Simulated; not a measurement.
Consider C wire along [100], 9 atoms a period, H-terminated.

The structure is that after relaxation.

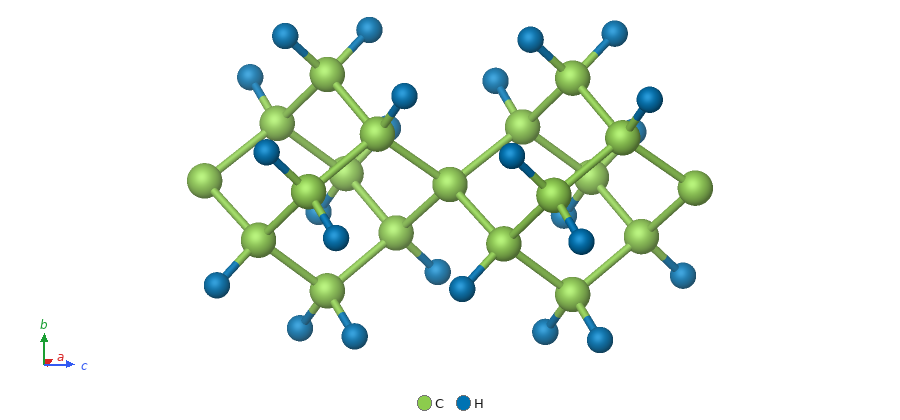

The structure (carbon green, hydrogen blue). 1×1×2 cells are drawn. Some periodic images of atoms are drawn too.

The cell holds 21 atoms: 9 C and 12 H. Cell: a = 11.663 Å, b = 11.663 Å, c = 3.965 Å, α = 90.0°, β = 90.0°, γ = 90.0°. Vacuum lies along a and b. The structure's axis is c.

```xyz
21
Lattice="11.6630 0.0000 0.0000 0.0000 11.6630 0.0000 0.0000 0.0000 3.9647" Properties=species:S:1:pos:R:3
C     5.8316    5.8316    0.0000
H     4.2979    4.2979    0.4674
H     7.3653    7.3653    0.4674
C     4.9702    4.9702    1.0217
C     6.6931    6.6931    1.0217
H     3.4410    6.5085    1.4213
H     5.1548    8.2223    1.4213
H     6.5085    3.4410    1.4213
H     8.2223    5.1548    1.4213
C     4.1039    5.8316    1.9824
C     5.8316    4.1039    1.9824
C     5.8316    7.5594    1.9824
C     7.5594    5.8316    1.9824
H     3.4410    5.1548    2.5434
H     5.1548    3.4410    2.5434
H     6.5085    8.2223    2.5434
H     8.2223    6.5085    2.5434
C     4.9702    6.6931    2.9431
C     6.6931    4.9702    2.9431
H     4.2979    7.3653    3.4974
H     7.3653    4.2979    3.4974
```

Method: DFT PBE, plane waves, PAW; relaxation at a fixed period; PAW set soft_1. Run with stretch 1.06, cutoff 420 eV, 1×1×16 k-mesh, Fermi-Dirac occupations, smearing width 0.05 eV, PAW set soft 1. Values taken over the cell's volume include its vacuum.

Give the electronic bands at this level of theory.

The 48 valence electrons fill 24 bands exactly, which allows a gap. On this path the gap is direct, 4.32 eV, with the valence top at Γ and the conduction bottom at Γ.

The electronic bands at the labelled points (eV, zero at the Fermi level):

| point | band 21 | band 22 | band 23 | band 24 | band 25 | band 26 | band 27 | band 28 |
| --- | --- | --- | --- | --- | --- | --- | --- | --- |
| Γ | -4.05 | -3.40 | -2.17 | -2.17 | 2.14 | 3.16 | 3.19 | 3.19 |
| Z | -3.82 | -3.74 | -3.67 | -3.67 | 4.27 | 4.49 | 4.92 | 4.95 |

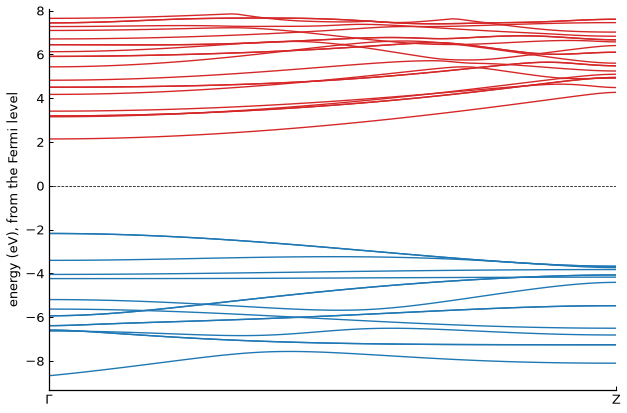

Electronic bands along the path; lines of filled and empty bands in two colours.

Measured cost: 58 s on 4 threads of Arm Neoverse V1, shared host (relaxation of atoms and bands, PBE, H4C3, 21 atoms, k-mesh 1×1×16, cutoff 420 eV).

[Logs are printed without paths, hosts, clocks, repeated set-up lines and the standing remarks that a program may print on its own settings, such as how far it seeks lower states.]

[Hosts, paths, dates, database ids (printed as entryN), source tags and the programs' standing remarks are cut or masked in the printed files.]
